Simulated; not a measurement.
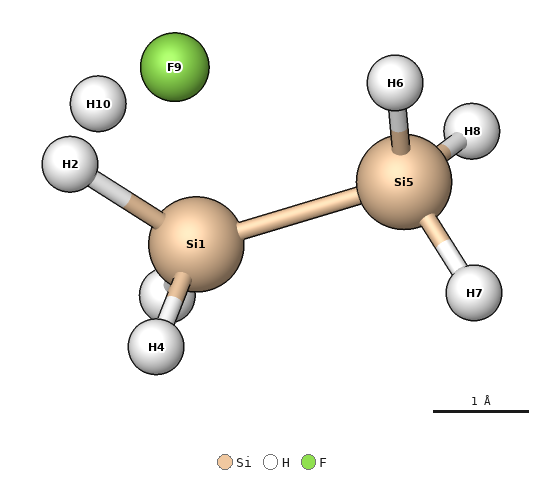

**Figure 1.** The starting structure (ball-and-stick view, seen at a tilt; atoms are numbered from 1 in the order of the input). Bond lengths as drawn: H–Si 1.47 to 1.72 Å and Si–Si 2.36 Å.

# Si$_{2}$H$_{7}$F: molecular dynamics (part 1 of 3)

System: Si$_{2}$H$_{7}$F.
Method: RHF/def2-SVPD.

It belongs to a series of runs on one base structure; here: dynamics from the highest image of the converged band. Figures and captions count atoms from 1; the log counts them from 0 in places.

### The input
```yaml
crystal:
  periodic: [false, false, false]
  atoms:
    - { symbol: Si, position_ang: [0.092821, -0.163971, 0.053054] }
    - { symbol: H, position_ang: [0.079888, -0.015902, 1.764921] }
    - { symbol: H, position_ang: [1.357445, 0.295818, -0.538653] }
    - { symbol: H, position_ang: [-0.760459, 1.062071, 0.118551] }
    - { symbol: Si, position_ang: [-1.191871, -1.875882, -0.942517] }
    - { symbol: H, position_ang: [-1.977004, -2.551517, 0.117897] }
    - { symbol: H, position_ang: [-2.126799, -1.28233, -1.930383] }
    - { symbol: H, position_ang: [-0.306235, -2.850155, -1.616129] }
    - { symbol: F, position_ang: [1.14274, -1.642291, 0.973678] }
    - { symbol: H, position_ang: [0.591973, -0.76994, 1.681883] }
basis:
  gaussian: { orbitals: def2-SVPD }
hamiltonian:
  xc: hf
md:
  timestep: 0.5
  n_steps: 200
  ensemble: nve
  temperature: 300.0
  initial_velocities: maxwell_boltzmann
  seed: 10752
```

Launched with:
```bash
dft run input.yaml --threads 4 --pin off --max-ram 5120MiB --backend cpu --events-out ev --progress --plain --runs-dir out
```

### Output
```
Engine: dft, x86_64-unknown-linux-gnu
Functional definition: HF
  exchange = exact_x
  correlation = 0
1277 factors; integrals over basis functions are off by at most 3.3e-4 eV
mean field evaluation 1: about -18529.1639 eV, gradient 3.1e1 eV
mean field evaluation 2: about -18529.1641 eV, gradient 3.1e1 eV
mean field evaluation 4: about -18531.6682 eV, gradient 2.9e0 eV
mean field evaluation 8: about -18531.7166 eV, gradient 1.5e-3 eV
mean field -18531.71656953 eV, -681.0280226817 hartree, gradient 6.0e-6 eV, S^2 0.000000; 0 other end points of the search recorded, 0 dependent functions left out
the calculation of the forces begins
reference -18531.71656953 eV, -681.0280226817 hartree; 22, 22 occupied and 105, 105 virtual orbitals, 1277 factors
md step     0: t =     0.00 fs  T =   300.0 K  F+E_penalty+E_count = -18531.71656953 eV  E_kin = 0.310224 eV  conserved = -18531.40634553 eV  (28 SCF iters)
these checks for a lower state are left out or cut short: starts, cluster_reference, orbital_swaps, neighbouring_geometries, increment
1277 factors; integrals over basis functions are off by at most 3.3e-4 eV
mean field -18531.71396317 eV, -681.0279268995 hartree, gradient 2.2e-5 eV, S^2 0.000000; 0 other end points of the search recorded, 0 dependent functions left out
the calculation of the forces begins
reference -18531.71396317 eV, -681.0279268995 hartree; 22, 22 occupied and 105, 105 virtual orbitals, 1277 factors
md step     1: t =     0.50 fs  T =   297.5 K  F+E_penalty+E_count = -18531.71396317 eV  E_kin = 0.307663 eV  conserved = -18531.40630013 eV  (22 SCF iters)
[... from here on the SCF iterations and repeated set-up lines of each step are left out, up to the last step ...]
md step     2: t =     1.00 fs  T =   290.7 K  F+E_penalty+E_count = -18531.70677721 eV  E_kin = 0.300650 eV  conserved = -18531.40612681 eV  (22 SCF iters)
md step     3: t =     1.50 fs  T =   282.4 K  F+E_penalty+E_count = -18531.69783905 eV  E_kin = 0.291999 eV  conserved = -18531.40583967 eV  (22 SCF iters)
md step     4: t =     2.00 fs  T =   276.8 K  F+E_penalty+E_count = -18531.69175824 eV  E_kin = 0.286278 eV  conserved = -18531.40548029 eV  (22 SCF iters)
md step     5: t =     2.50 fs  T =   279.6 K  F+E_penalty+E_count = -18531.69427352 eV  E_kin = 0.289159 eV  conserved = -18531.40511442 eV  (23 SCF iters)
md step     6: t =     3.00 fs  T =   296.3 K  F+E_penalty+E_count = -18531.71125339 eV  E_kin = 0.306429 eV  conserved = -18531.40482438 eV  (22 SCF iters)
md step     7: t =     3.50 fs  T =   331.5 K  F+E_penalty+E_count = -18531.74747957 eV  E_kin = 0.342772 eV  conserved = -18531.40470730 eV  (22 SCF iters)
md step     8: t =     4.00 fs  T =   387.2 K  F+E_penalty+E_count = -18531.80525077 eV  E_kin = 0.400356 eV  conserved = -18531.40489447 eV  (22 SCF iters)
md step     9: t =     4.50 fs  T =   461.3 K  F+E_penalty+E_count = -18531.88257537 eV  E_kin = 0.476991 eV  conserved = -18531.40558398 eV  (22 SCF iters)
md step    10: t =     5.00 fs  T =   545.0 K  F+E_penalty+E_count = -18531.97059632 eV  E_kin = 0.563582 eV  conserved = -18531.40701458 eV  (22 SCF iters)
md step    11: t =     5.50 fs  T =   620.6 K  F+E_penalty+E_count = -18532.05090187 eV  E_kin = 0.641718 eV  conserved = -18531.40918437 eV  (27 SCF iters)
md step    12: t =     6.00 fs  T =   663.4 K  F+E_penalty+E_count = -18532.09712316 eV  E_kin = 0.685985 eV  conserved = -18531.41113771 eV  (27 SCF iters)
md step    13: t =     6.50 fs  T =   657.5 K  F+E_penalty+E_count = -18532.09044536 eV  E_kin = 0.679908 eV  conserved = -18531.41053705 eV  (22 SCF iters)
md step    14: t =     7.00 fs  T =   624.1 K  F+E_penalty+E_count = -18532.05145972 eV  E_kin = 0.645417 eV  conserved = -18531.40604281 eV  (22 SCF iters)
md step    15: t =     7.50 fs  T =   628.1 K  F+E_penalty+E_count = -18532.05145467 eV  E_kin = 0.649502 eV  conserved = -18531.40195233 eV  (21 SCF iters)
md step    16: t =     8.00 fs  T =   719.3 K  F+E_penalty+E_count = -18532.14818933 eV  E_kin = 0.743806 eV  conserved = -18531.40438289 eV  (21 SCF iters)
md step    17: t =     8.50 fs  T =   866.1 K  F+E_penalty+E_count = -18532.30635839 eV  E_kin = 0.895662 eV  conserved = -18531.41069633 eV  (21 SCF iters)
md step    18: t =     9.00 fs  T =   985.6 K  F+E_penalty+E_count = -18532.43317140 eV  E_kin = 1.019178 eV  conserved = -18531.41399298 eV  (21 SCF iters)
md step    19: t =     9.50 fs  T =  1026.1 K  F+E_penalty+E_count = -18532.47391218 eV  E_kin = 1.061057 eV  conserved = -18531.41285545 eV  (21 SCF iters)
md step    20: t =    10.00 fs  T =   995.5 K  F+E_penalty+E_count = -18532.43909987 eV  E_kin = 1.029378 eV  conserved = -18531.40972196 eV  (21 SCF iters)
md step    21: t =    10.50 fs  T =   934.7 K  F+E_penalty+E_count = -18532.37317276 eV  E_kin = 0.966515 eV  conserved = -18531.40665738 eV  (21 SCF iters)
md step    22: t =    11.00 fs  T =   888.1 K  F+E_penalty+E_count = -18532.32280949 eV  E_kin = 0.918318 eV  conserved = -18531.40449115 eV  (21 SCF iters)
md step    23: t =    11.50 fs  T =   888.5 K  F+E_penalty+E_count = -18532.32220867 eV  E_kin = 0.918797 eV  conserved = -18531.40341136 eV  (21 SCF iters)
md step    24: t =    12.00 fs  T =   952.8 K  F+E_penalty+E_count = -18532.38874020 eV  E_kin = 0.985287 eV  conserved = -18531.40345299 eV  (21 SCF iters)
md step    25: t =    12.50 fs  T =  1080.2 K  F+E_penalty+E_count = -18532.52173976 eV  E_kin = 1.117039 eV  conserved = -18531.40470055 eV  (29 SCF iters)
md step    26: t =    13.00 fs  T =  1251.3 K  F+E_penalty+E_count = -18532.70120354 eV  E_kin = 1.293915 eV  conserved = -18531.40728896 eV  (21 SCF iters)
md step    27: t =    13.50 fs  T =  1426.8 K  F+E_penalty+E_count = -18532.88656098 eV  E_kin = 1.475463 eV  conserved = -18531.41109776 eV  (21 SCF iters)
md step    28: t =    14.00 fs  T =  1552.9 K  F+E_penalty+E_count = -18533.02070956 eV  E_kin = 1.605844 eV  conserved = -18531.41486554 eV  (22 SCF iters)
md step    29: t =    14.50 fs  T =  1583.1 K  F+E_penalty+E_count = -18533.05225626 eV  E_kin = 1.637044 eV  conserved = -18531.41521227 eV  (22 SCF iters)
md step    30: t =    15.00 fs  T =  1524.5 K  F+E_penalty+E_count = -18532.98550974 eV  E_kin = 1.576495 eV  conserved = -18531.40901434 eV  (22 SCF iters)
md step    31: t =    15.50 fs  T =  1464.9 K  F+E_penalty+E_count = -18532.91601407 eV  E_kin = 1.514774 eV  conserved = -18531.40124041 eV  (21 SCF iters)
md step    32: t =    16.00 fs  T =  1499.0 K  F+E_penalty+E_count = -18532.95253173 eV  E_kin = 1.550040 eV  conserved = -18531.40249205 eV  (21 SCF iters)
md step    33: t =    16.50 fs  T =  1612.9 K  F+E_penalty+E_count = -18533.07839061 eV  E_kin = 1.667868 eV  conserved = -18531.41052228 eV  (22 SCF iters)
md step    34: t =    17.00 fs  T =  1707.0 K  F+E_penalty+E_count = -18533.17989658 eV  E_kin = 1.765209 eV  conserved = -18531.41468738 eV  (28 SCF iters)
md step    35: t =    17.50 fs  T =  1717.7 K  F+E_penalty+E_count = -18533.18919477 eV  E_kin = 1.776259 eV  conserved = -18531.41293544 eV  (28 SCF iters)
md step    36: t =    18.00 fs  T =  1658.6 K  F+E_penalty+E_count = -18533.12418349 eV  E_kin = 1.715093 eV  conserved = -18531.40909042 eV  (28 SCF iters)
md step    37: t =    18.50 fs  T =  1579.9 K  F+E_penalty+E_count = -18533.03966802 eV  E_kin = 1.633768 eV  conserved = -18531.40590044 eV  (28 SCF iters)
md step    38: t =    19.00 fs  T =  1528.5 K  F+E_penalty+E_count = -18532.98473719 eV  E_kin = 1.580638 eV  conserved = -18531.40409950 eV  (29 SCF iters)
md step    39: t =    19.50 fs  T =  1532.6 K  F+E_penalty+E_count = -18532.98839320 eV  E_kin = 1.584808 eV  conserved = -18531.40358551 eV  (30 SCF iters)
md step    40: t =    20.00 fs  T =  1600.4 K  F+E_penalty+E_count = -18533.05918712 eV  E_kin = 1.654984 eV  conserved = -18531.40420325 eV  (30 SCF iters)
md step    41: t =    20.50 fs  T =  1722.3 K  F+E_penalty+E_count = -18533.18697540 eV  E_kin = 1.780982 eV  conserved = -18531.40599358 eV  (29 SCF iters)
md step    42: t =    21.00 fs  T =  1869.8 K  F+E_penalty+E_count = -18533.34264866 eV  E_kin = 1.933560 eV  conserved = -18531.40908831 eV  (28 SCF iters)
md step    43: t =    21.50 fs  T =  1996.5 K  F+E_penalty+E_count = -18533.47768687 eV  E_kin = 2.064572 eV  conserved = -18531.41311483 eV  (28 SCF iters)
md step    44: t =    22.00 fs  T =  2047.3 K  F+E_penalty+E_count = -18533.53298567 eV  E_kin = 2.117025 eV  conserved = -18531.41596053 eV  (28 SCF iters)
md step    45: t =    22.50 fs  T =  1992.3 K  F+E_penalty+E_count = -18533.47367175 eV  E_kin = 2.060219 eV  conserved = -18531.41345282 eV  (22 SCF iters)
md step    46: t =    23.00 fs  T =  1877.7 K  F+E_penalty+E_count = -18533.34650919 eV  E_kin = 1.941717 eV  conserved = -18531.40479256 eV  (22 SCF iters)
md step    47: t =    23.50 fs  T =  1816.7 K  F+E_penalty+E_count = -18533.27836208 eV  E_kin = 1.878651 eV  conserved = -18531.39971063 eV  (21 SCF iters)
md step    48: t =    24.00 fs  T =  1870.2 K  F+E_penalty+E_count = -18533.33956412 eV  E_kin = 1.933963 eV  conserved = -18531.40560116 eV  (22 SCF iters)
md step    49: t =    24.50 fs  T =  1969.2 K  F+E_penalty+E_count = -18533.44968683 eV  E_kin = 2.036340 eV  conserved = -18531.41334687 eV  (28 SCF iters)
md step    50: t =    25.00 fs  T =  2011.2 K  F+E_penalty+E_count = -18533.49429936 eV  E_kin = 2.079750 eV  conserved = -18531.41454920 eV  (22 SCF iters)
md step    51: t =    25.50 fs  T =  1967.9 K  F+E_penalty+E_count = -18533.44605956 eV  E_kin = 2.034923 eV  conserved = -18531.41113644 eV  (22 SCF iters)
md step    52: t =    26.00 fs  T =  1878.2 K  F+E_penalty+E_count = -18533.34946648 eV  E_kin = 1.942243 eV  conserved = -18531.40722327 eV  (22 SCF iters)
md step    53: t =    26.50 fs  T =  1796.7 K  F+E_penalty+E_count = -18533.26259315 eV  E_kin = 1.857952 eV  conserved = -18531.40464081 eV  (30 SCF iters)
md step    54: t =    27.00 fs  T =  1762.5 K  F+E_penalty+E_count = -18533.22615741 eV  E_kin = 1.822565 eV  conserved = -18531.40359196 eV  (30 SCF iters)
md step    55: t =    27.50 fs  T =  1792.6 K  F+E_penalty+E_count = -18533.25749378 eV  E_kin = 1.853656 eV  conserved = -18531.40383768 eV  (37 SCF iters)
md step    56: t =    28.00 fs  T =  1883.4 K  F+E_penalty+E_count = -18533.35287856 eV  E_kin = 1.947636 eV  conserved = -18531.40524298 eV  (23 SCF iters)
md step    57: t =    28.50 fs  T =  2013.0 K  F+E_penalty+E_count = -18533.48944406 eV  E_kin = 2.081571 eV  conserved = -18531.40787311 eV  (22 SCF iters)
md step    58: t =    29.00 fs  T =  2140.6 K  F+E_penalty+E_count = -18533.62516515 eV  E_kin = 2.213503 eV  conserved = -18531.41166264 eV  (22 SCF iters)
md step    59: t =    29.50 fs  T =  2211.6 K  F+E_penalty+E_count = -18533.70238033 eV  E_kin = 2.286958 eV  conserved = -18531.41542248 eV  (22 SCF iters)
md step    60: t =    30.00 fs  T =  2179.7 K  F+E_penalty+E_count = -18533.66955911 eV  E_kin = 2.253933 eV  conserved = -18531.41562660 eV  (22 SCF iters)
md step    61: t =    30.50 fs  T =  2055.2 K  F+E_penalty+E_count = -18533.53400001 eV  E_kin = 2.125241 eV  conserved = -18531.40875863 eV  (22 SCF iters)
md step    62: t =    31.00 fs  T =  1936.1 K  F+E_penalty+E_count = -18533.40215720 eV  E_kin = 2.002072 eV  conserved = -18531.40008545 eV  (22 SCF iters)
md step    63: t =    31.50 fs  T =  1928.7 K  F+E_penalty+E_count = -18533.39579390 eV  E_kin = 1.994387 eV  conserved = -18531.40140736 eV  (21 SCF iters)
md step    64: t =    32.00 fs  T =  2018.6 K  F+E_penalty+E_count = -18533.49757530 eV  E_kin = 2.087373 eV  conserved = -18531.41020259 eV  (22 SCF iters)
md step    65: t =    32.50 fs  T =  2096.6 K  F+E_penalty+E_count = -18533.58272168 eV  E_kin = 2.168010 eV  conserved = -18531.41471148 eV  (22 SCF iters)
md step    66: t =    33.00 fs  T =  2092.7 K  F+E_penalty+E_count = -18533.57693003 eV  E_kin = 2.164007 eV  conserved = -18531.41292321 eV  (22 SCF iters)
md step    67: t =    33.50 fs  T =  2019.6 K  F+E_penalty+E_count = -18533.49750581 eV  E_kin = 2.088448 eV  conserved = -18531.40905768 eV  (29 SCF iters)
md step    68: t =    34.00 fs  T =  1927.6 K  F+E_penalty+E_count = -18533.39923431 eV  E_kin = 1.993286 eV  conserved = -18531.40594879 eV  (22 SCF iters)
md step    69: t =    34.50 fs  T =  1862.2 K  F+E_penalty+E_count = -18533.32996193 eV  E_kin = 1.925697 eV  conserved = -18531.40426495 eV  (22 SCF iters)
md step    70: t =    35.00 fs  T =  1850.0 K  F+E_penalty+E_count = -18533.31687009 eV  E_kin = 1.913010 eV  conserved = -18531.40386001 eV  (23 SCF iters)
md step    71: t =    35.50 fs  T =  1897.5 K  F+E_penalty+E_count = -18533.36671725 eV  E_kin = 1.962131 eV  conserved = -18531.40458666 eV  (23 SCF iters)
md step    72: t =    36.00 fs  T =  1993.1 K  F+E_penalty+E_count = -18533.46752918 eV  E_kin = 2.061011 eV  conserved = -18531.40651803 eV  (60 SCF iters)
md step    73: t =    36.50 fs  T =  2106.4 K  F+E_penalty+E_count = -18533.58799725 eV  E_kin = 2.178226 eV  conserved = -18531.40977159 eV  (22 SCF iters)
md step    74: t =    37.00 fs  T =  2189.2 K  F+E_penalty+E_count = -18533.67754244 eV  E_kin = 2.263759 eV  conserved = -18531.41378308 eV  (29 SCF iters)
md step    75: t =    37.50 fs  T =  2187.8 K  F+E_penalty+E_count = -18533.67837144 eV  E_kin = 2.262395 eV  conserved = -18531.41597664 eV  (37 SCF iters)
md step    76: t =    38.00 fs  T =  2083.7 K  F+E_penalty+E_count = -18533.56669638 eV  E_kin = 2.154673 eV  conserved = -18531.41202353 eV  (35 SCF iters)
md step    77: t =    38.50 fs  T =  1941.2 K  F+E_penalty+E_count = -18533.41008805 eV  E_kin = 2.007403 eV  conserved = -18531.40268462 eV  (36 SCF iters)
md step    78: t =    39.00 fs  T =  1880.0 K  F+E_penalty+E_count = -18533.34330671 eV  E_kin = 1.944048 eV  conserved = -18531.39925827 eV  (37 SCF iters)
md step    79: t =    39.50 fs  T =  1941.1 K  F+E_penalty+E_count = -18533.41385607 eV  E_kin = 2.007267 eV  conserved = -18531.40658916 eV  (36 SCF iters)
md step    80: t =    40.00 fs  T =  2037.3 K  F+E_penalty+E_count = -18533.52043056 eV  E_kin = 2.106740 eV  conserved = -18531.41369058 eV  (36 SCF iters)
md step    81: t =    40.50 fs  T =  2070.5 K  F+E_penalty+E_count = -18533.55505294 eV  E_kin = 2.141082 eV  conserved = -18531.41397068 eV  (29 SCF iters)
md step    82: t =    41.00 fs  T =  2023.7 K  F+E_penalty+E_count = -18533.50313136 eV  E_kin = 2.092663 eV  conserved = -18531.41046837 eV  (29 SCF iters)
md step    83: t =    41.50 fs  T =  1938.3 K  F+E_penalty+E_count = -18533.41129236 eV  E_kin = 2.004327 eV  conserved = -18531.40696577 eV  (30 SCF iters)
md step    84: t =    42.00 fs  T =  1863.7 K  F+E_penalty+E_count = -18533.33204325 eV  E_kin = 1.927229 eV  conserved = -18531.40481420 eV  (30 SCF iters)
md step    85: t =    42.50 fs  T =  1833.2 K  F+E_penalty+E_count = -18533.29966469 eV  E_kin = 1.895649 eV  conserved = -18531.40401606 eV  (36 SCF iters)
md step    86: t =    43.00 fs  T =  1859.8 K  F+E_penalty+E_count = -18533.32747854 eV  E_kin = 1.923142 eV  conserved = -18531.40433662 eV  (31 SCF iters)
md step    87: t =    43.50 fs  T =  1938.6 K  F+E_penalty+E_count = -18533.41035521 eV  E_kin = 2.004617 eV  conserved = -18531.40573788 eV  (37 SCF iters)
md step    88: t =    44.00 fs  T =  2047.3 K  F+E_penalty+E_count = -18533.52539885 eV  E_kin = 2.117038 eV  conserved = -18531.40836113 eV  (30 SCF iters)
md step    89: t =    44.50 fs  T =  2145.8 K  F+E_penalty+E_count = -18533.63103308 eV  E_kin = 2.218971 eV  conserved = -18531.41206173 eV  (30 SCF iters)
md step    90: t =    45.00 fs  T =  2182.5 K  F+E_penalty+E_count = -18533.67209599 eV  E_kin = 2.256846 eV  conserved = -18531.41525014 eV  (29 SCF iters)
```

Cost: the run behind this (10 atoms in its input) took 2.8 min (wall time) on 4 threads of Intel Xeon at 2.6 GHz (Ice Lake), with a peak memory of 0.29 GiB. The host was shared with other jobs. The program was a development build.
